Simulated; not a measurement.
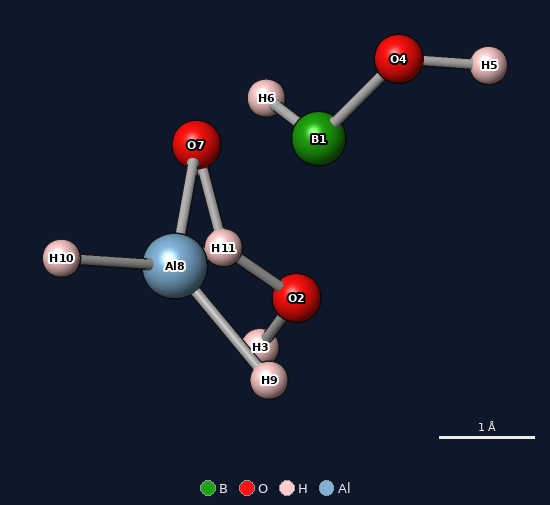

The structure as given in the input (ball-and-stick view, seen at a tilt; atoms are numbered from 1 in the order of the input). Sticks mark near contacts.

# Run report: AlBH$_{6}$O$_{3}$, geometry relaxation (part 1 of 2)

System: AlBH$_{6}$O$_{3}$.
Method: RKS B3LYP-D4/def2-SVP.

The input holds or restrains some coordinates. It belongs to a series of runs on one base structure; here: pulled along the bonds that form and break, towards end B. Figures and captions count atoms from 1; the log counts them from 0 in places.

**The input**
```yaml
crystal:
  periodic: [false, false, false]
  atoms:
    - { symbol: B, position_ang: [0.0, 0.0, 0.0] }
    - { symbol: O, position_ang: [0.0, 0.0, 1.76] }
    - { symbol: H, position_ang: [-0.9095, -0.2814, 2.0971] }
    - { symbol: O, position_ang: [1.2211, 0.0, -0.705] }
    - { symbol: H, position_ang: [1.5209, -0.9519, -0.8599] }
    - { symbol: H, position_ang: [-1.0305, 0.0, -0.595] }
    - { symbol: O, position_ang: [0.0766, 1.621, 0.5392] }
    - { symbol: Al, position_ang: [0.7098, 2.1426, 2.1189] }
    - { symbol: H, position_ang: [1.2046, 1.0815, 3.1499] }
    - { symbol: H, position_ang: [0.7698, 3.6608, 2.4724] }
    - { symbol: H, position_ang: [0.0506, 1.0697, 1.5173] }
basis:
  gaussian: { orbitals: def2-SVP }
hamiltonian:
  xc: b3lyp
  dispersion: d4
relax:
  f_tol: 0.15
  max_steps: 25
  restrain:
    - { distance: [0, 6], at: 1.41, k: 30.0 }
    - { distance: [10, 1], at: 1.01, k: 30.0 }
    - { distance: [0, 1], at: 2.61, k: 30.0 }
    - { distance: [10, 6], at: 2.21, k: 30.0 }
output:
  orbitals: {}
```

Hardware: 2 threads of Arm Neoverse V2, 24 GiB of memory available, shared host.

Launched with:
```bash
dft run input.yaml --threads 2 --pin off --max-ram 3072MiB --backend cpu --events-out ev --progress --plain --runs-dir out
```

**Output**
```
The last accepted step is kept in [file] (removed where the run ends without a failure and the disk answers)
Engine: dft, aarch64-unknown-linux-gnu
Functional definition: B3LYP
  parameter a0 = 0.2
  parameter ax = 0.72
  parameter ac = 0.81
  exchange = (1 - a0 - ax)*slater_x + ax*b88_x + a0*exact_x
  correlation = (1 - ac)*vwn_rpa_c + ac*lyp_c
1088 factors; integrals over basis functions are off by at most 5.7e-4 eV
mean field evaluation 1: about -13492.7516 eV, gradient 7.6e1 eV
mean field evaluation 2: about -13448.0354 eV, gradient 1.6e2 eV
mean field evaluation 4: about -13502.9209 eV, gradient 1.3e1 eV
mean field evaluation 8: about -13503.2469 eV, gradient 1.9e-1 eV
mean field evaluation 16: about -13503.2470 eV, gradient 2.5e-5 eV
mean field -13503.24699455 eV, -496.2351742200 hartree, gradient 2.5e-5 eV, S^2 0.000000; 0 other end points of the search recorded, 0 dependent functions left out
the calculation of the forces begins
reference -13503.24726701 eV, -496.2351842327 hartree; 24, 24 occupied and 80, 80 virtual orbitals, 1088 factors
relax step   1: F+E_penalty+E_count = -13503.56546356 eV  Δ(F+E_penalty+E_count) = +0.000e0 eV  max|allowed force component| = 7.451e0 eV/Å  E_restraint = 30.02542048 eV  max|allowed force component, restraints' pulls added| = 3.213e1 eV/Å  Δτ_max = 0.0000 Å  (26 SCF iters, accepted)
  distance B 0 - O 6 = 1.7100 Å
  distance H 10 - O 1 = 1.0981 Å
  distance B 0 - O 1 = 1.7600 Å
  distance H 10 - O 6 = 1.1231 Å
these checks for a lower state are left out or cut short: starts, cluster_reference, orbital_swaps, neighbouring_geometries, increment
1088 factors; integrals over basis functions are off by at most 5.7e-4 eV
mean field -13504.70971180 eV, -496.2889280875 hartree, gradient 1.1e-5 eV, S^2 0.000000; 0 other end points of the search recorded, 0 dependent functions left out
[... from here on the field's lines of each further geometry are left out, up to the last ...]
relax step   2: F+E_penalty+E_count = -13505.02552926 eV  Δ(F+E_penalty+E_count) = -1.460e0 eV  max|allowed force component| = 5.112e0 eV/Å  E_restraint = 14.05082875 eV  max|allowed force component, restraints' pulls added| = 2.004e1 eV/Å  Δτ_max = 0.1944 Å  (37 SCF iters, accepted)
relax step   3: F+E_penalty+E_count = -13506.07226515 eV  Δ(F+E_penalty+E_count) = -1.047e0 eV  max|allowed force component| = 4.719e0 eV/Å  E_restraint = 4.92047301 eV  max|allowed force component, restraints' pulls added| = 1.051e1 eV/Å  Δτ_max = 0.1948 Å  (37 SCF iters, accepted)
relax step   4: F+E_penalty+E_count = -13507.00067457 eV  Δ(F+E_penalty+E_count) = -9.284e-1 eV  max|allowed force component| = 3.216e0 eV/Å  E_restraint = 0.52479002 eV  max|allowed force component, restraints' pulls added| = 3.749e0 eV/Å  Δτ_max = 0.1947 Å  (37 SCF iters, accepted)
relax step   5: F+E_penalty+E_count = -13508.12457024 eV  Δ(F+E_penalty+E_count) = -1.124e0 eV  max|allowed force component| = 2.646e0 eV/Å  E_restraint = 0.04464495 eV  max|allowed force component, restraints' pulls added| = 2.265e0 eV/Å  Δτ_max = 0.1949 Å  (30 SCF iters, accepted)
relax step   6: F+E_penalty+E_count = -13508.93642697 eV  Δ(F+E_penalty+E_count) = -8.119e-1 eV  max|allowed force component| = 1.337e0 eV/Å  E_restraint = 0.04083187 eV  max|allowed force component, restraints' pulls added| = 1.424e0 eV/Å  Δτ_max = 0.1947 Å  (29 SCF iters, accepted)
relax step   7: F+E_penalty+E_count = -13509.17536063 eV  Δ(F+E_penalty+E_count) = -2.389e-1 eV  max|allowed force component| = 1.349e0 eV/Å  E_restraint = 0.01793041 eV  max|allowed force component, restraints' pulls added| = 7.524e-1 eV/Å  Δτ_max = 0.1996 Å  (29 SCF iters, accepted)
relax step   8: F+E_penalty+E_count = -13509.30866210 eV  Δ(F+E_penalty+E_count) = -1.333e-1 eV  max|allowed force component| = 8.538e-1 eV/Å  E_restraint = 0.02820374 eV  max|allowed force component, restraints' pulls added| = 9.692e-1 eV/Å  Δτ_max = 0.1949 Å  (28 SCF iters, accepted)
relax step   9: F+E_penalty+E_count = -13509.40162282 eV  Δ(F+E_penalty+E_count) = -9.296e-2 eV  max|allowed force component| = 8.045e-1 eV/Å  E_restraint = 0.02118626 eV  max|allowed force component, restraints' pulls added| = 4.852e-1 eV/Å  Δτ_max = 0.1992 Å  (29 SCF iters, accepted)
relax step  10: F+E_penalty+E_count = -13509.45550042 eV  Δ(F+E_penalty+E_count) = -5.388e-2 eV  max|allowed force component| = 8.193e-1 eV/Å  E_restraint = 0.01875851 eV  max|allowed force component, restraints' pulls added| = 1.436e-1 eV/Å  Δτ_max = 0.2000 Å  (28 SCF iters, accepted)
relax step  11: F+E_penalty+E_count = -13509.47048547 eV  Δ(F+E_penalty+E_count) = -1.499e-2 eV  max|allowed force component| = 7.640e-1 eV/Å  E_restraint = 0.02057930 eV  max|allowed force component, restraints' pulls added| = 2.213e-1 eV/Å  Δτ_max = 0.1942 Å  (28 SCF iters, accepted)
relax step  12: F+E_penalty+E_count = -13509.48979665 eV  Δ(F+E_penalty+E_count) = -1.931e-2 eV  max|allowed force component| = 7.362e-1 eV/Å  E_restraint = 0.02093909 eV  max|allowed force component, restraints' pulls added| = 1.200e-1 eV/Å  Δτ_max = 0.1900 Å  (27 SCF iters, accepted)
relax step  13: F+E_penalty+E_count = -13509.49413396 eV  Δ(F+E_penalty+E_count) = -4.337e-3 eV  max|allowed force component| = 9.080e-1 eV/Å  E_restraint = 0.01778444 eV  max|allowed force component, restraints' pulls added| = 3.407e-1 eV/Å  Δτ_max = 0.1946 Å  (28 SCF iters, accepted)
relax step  14: F+E_penalty+E_count = -13509.48704505 eV  Δ(F+E_penalty+E_count) = +7.089e-3 eV  max|allowed force component| = 1.183e0 eV/Å  E_restraint = 0.01354936 eV  max|allowed force component, restraints' pulls added| = 7.682e-1 eV/Å  Δτ_max = 0.1734 Å  (27 SCF iters, rejected (line search))
relax step  15: F+E_penalty+E_count = -13509.50430081 eV  Δ(F+E_penalty+E_count) = -1.017e-2 eV  max|allowed force component| = 7.785e-1 eV/Å  E_restraint = 0.01946060 eV  max|allowed force component, restraints' pulls added| = 1.415e-1 eV/Å  Δτ_max = 0.0867 Å  (30 SCF iters, accepted)
the calculation of the forces begins
reference -13509.22446816 eV, -496.4548423237 hartree; 24, 24 occupied and 80, 80 virtual orbitals, 1088 factors
relax step  16: F+E_penalty+E_count = -13509.51009169 eV  Δ(F+E_penalty+E_count) = -5.791e-3 eV  max|allowed force component| = 7.211e-1 eV/Å  E_restraint = 0.01984386 eV  max|allowed force component, restraints' pulls added| = 7.395e-2 eV/Å  Δτ_max = 0.0975 Å  (30 SCF iters, accepted)
  distance B 0 - O 6 = 1.3835 Å
  distance H 10 - O 1 = 0.9855 Å
  distance B 0 - O 1 = 2.6142 Å
  distance H 10 - O 6 = 2.2096 Å
1088 factors; integrals over basis functions are off by at most 4.9e-4 eV
mean field evaluation 128: about -13475.2443 eV, gradient 1.3e2 eV
```

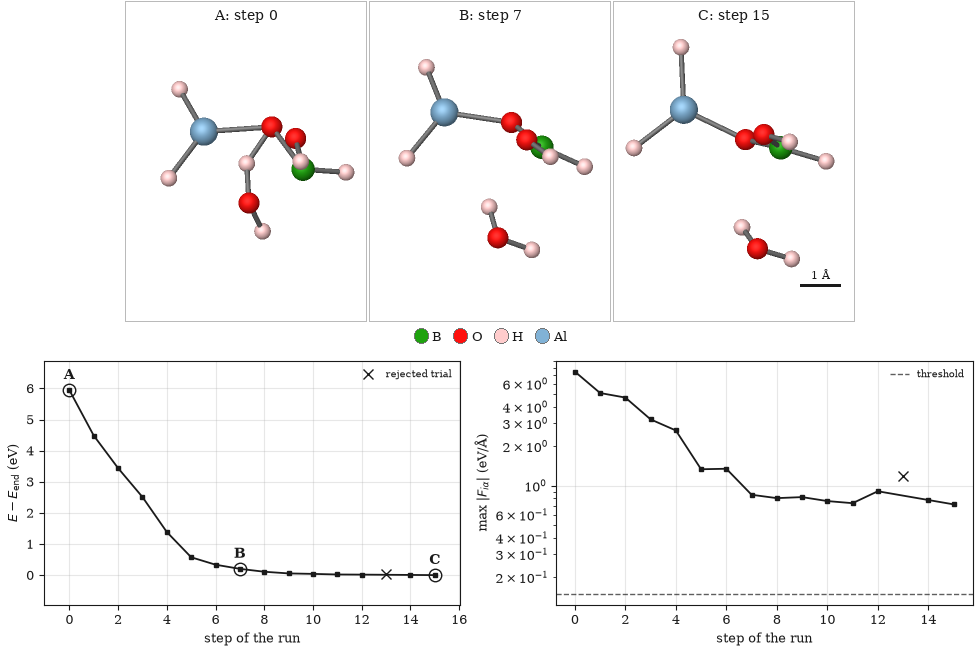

Frames of the restrained relaxation (ball-and-stick view, seen at a tilt) above the curves, on which the letters mark them (the first geometry is step 0 here and step 1 in the log).

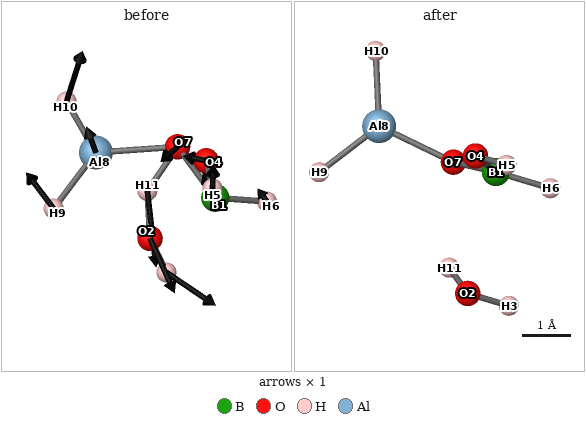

Before (left) and after (right) the restrained relaxation, at one scale (ball-and-stick view, seen at a tilt). The black arrows give the displacements, at true length. The energy falls by 5.945 eV in 15 geometry steps. Largest force component: 7.5 eV/Å at the start, 0.72 eV/Å at the end. The line search rejected the trial step at point 13 (counted from 0) and went back. The largest move after the best rigid fit is that of H11, 1.62 Å. Largest moves by element: H 1.62 Å, O 1.28 Å, B 0.67 Å, Al 0.60 Å. Among the contacts that change: O7–H11 1.123 → 2.210 Å, B1–O7 1.710 → 1.383 Å, O2–H11 1.098 → 0.985 Å, O7–Al8 1.780 → 1.728 Å. Bonds break: O7–H11 (1.12 → 2.21 Å). Among the angles that change: O4–B1–O7 96.8° → 117.0°, H6–B1–O7 101.3° → 120.5°, H3–O2–H11 112.7° → 102.7°. (Atoms are counted from 1 in the order of the input.)

```
mean field -13509.22418596 eV, -496.4548319528 hartree, gradient 8.5e-6 eV, S^2 0.000000; 1 other end points of the search recorded, 0 dependent functions left out
the calculation of the forces begins
reference -13509.22446816 eV, -496.4548423237 hartree; 24, 24 occupied and 80, 80 virtual orbitals, 1088 factors
Total energy: -13509.51037389 eV, -496.4653491656 hartree
Atom 0 at     0.077445     0.629629     0.080434 Å, force    -0.043666     0.629167     0.558252 eV/Å
Atom 1 at    -0.517482    -1.123638     1.926020 Å, force    -0.135059     0.663113     0.306446 eV/Å
Atom 2 at    -1.402712    -1.313881     1.582252 Å, force     0.041797     0.012586     0.017981 eV/Å
Atom 3 at     1.333258     0.275495    -0.321430 Å, force     0.004679     0.032248     0.016167 eV/Å
Atom 4 at     1.341210    -0.408994    -0.999409 Å, force    -0.002571    -0.017045    -0.023231 eV/Å
Atom 5 at    -0.915022     0.233838    -0.485210 Å, force    -0.000744     0.006048    -0.012505 eV/Å
Atom 6 at    -0.016988     1.583879     1.077691 Å, force     0.054118    -0.586734    -0.560148 eV/Å
Atom 7 at     1.141826     2.585795     1.877368 Å, force     0.035259    -0.005655    -0.006471 eV/Å
Atom 8 at     1.583647     2.145420     3.331527 Å, force    -0.030590     0.037019    -0.035406 eV/Å
Atom 9 at     1.592333     3.930959     1.177930 Å, force    -0.011258    -0.049640     0.020984 eV/Å
Atom 10 at    -0.604116    -0.196203     2.247727 Å, force     0.088034    -0.721107    -0.282067 eV/Å
Dipole moment:    -0.194255    -0.011861    -0.164419 e Å
```

**Trajectory as extended XYZ (Å, eV, eV/Å), 16 frames, from step=1 to step=16**
```
11
Properties=species:S:1:pos:R:3:forces:R:3 step=1 energy=-13503.56546
B     0.0000    0.0000    0.0000    1.7246   5.0258   0.6143
O     0.0000    0.0000    1.7600   -2.5248  -7.4512   1.1442
H    -0.9095   -0.2814    2.0971    1.5628   0.2631  -0.4163
O     1.2211    0.0000   -0.7050   -0.1721  -3.5175   1.0763
H     1.5209   -0.9519   -0.8599   -0.4252   1.7267  -0.0337
H    -1.0305    0.0000   -0.5950   -0.6854  -1.2179   0.3627
O     0.0766    1.6210    0.5392    0.5125   3.1172  -0.8940
Al    0.7098    2.1426    2.1189    3.3159   5.0633   1.6748
H     1.2046    1.0815    3.1499    0.6078   0.5325   0.6125
H     0.7698    3.6608    2.4724   -0.1849   0.3447  -0.1245
H     0.0506    1.0697    1.5173   -3.7311  -3.8869  -4.0165
11
Properties=species:S:1:pos:R:3:forces:R:3 step=2 energy=-13505.02553
B     0.0127    0.1500   -0.1230    2.2857   4.9918  -0.1425
O    -0.0066   -0.0746    1.9357   -0.7676  -1.4055  -0.7663
H    -0.9301   -0.3038    2.1193   -0.2299   0.0097   0.0936
O     1.2529   -0.0193   -0.7189   -0.5753  -1.9549   1.0020
H     1.5118   -0.9548   -0.8593   -0.2847   0.6197  -0.2286
H    -1.0518   -0.0176   -0.6105   -0.5784  -1.0985   0.3119
O     0.1073    1.6775    0.4011    0.1868  -0.9009   1.9454
Al    0.7271    2.1637    2.0897    2.4365   3.5573  -0.1399
H     1.2161    1.0997    3.1572    0.7103   0.8584   0.2798
H     0.7659    3.6708    2.4685   -0.2096   0.4352  -0.1850
H     0.0081    0.9507    1.6352   -2.9738  -5.1121  -2.1704
11
Properties=species:S:1:pos:R:3:forces:R:3 step=3 energy=-13506.07227
B     0.0389    0.2793   -0.2330    0.8410   4.7190  -0.0759
O    -0.0075   -0.1080    2.0453   -0.8704  -2.2360   0.2205
H    -0.9465   -0.3072    2.1247   -0.5340  -0.4236   0.0522
O     1.2561   -0.0288   -0.7141    0.6846  -1.6005   0.2625
H     1.5058   -0.9572   -0.8613   -0.4336   0.3287  -0.2283
H    -1.0567   -0.0307   -0.6062   -0.0963  -0.8367   0.3282
O     0.1300    1.7034    0.2845    0.1414  -1.3260   2.7342
Al    0.7447    2.1859    2.0673    1.4843   1.8465  -1.6822
H     1.2258    1.1136    3.1577    0.6672   1.0280  -0.0206
H     0.7632    3.6781    2.4650   -0.2186   0.5801  -0.1965
H    -0.0405    0.8138    1.7650   -1.6654  -2.0796  -1.3940
```

Time and hardware: the B3LYP-D4/def2-SVP relaxation behind this (11 atoms in its input) took 44 s of wall time on 2 threads of Arm Neoverse V2. The machine was shared, so the time is rough. The program was a development build.
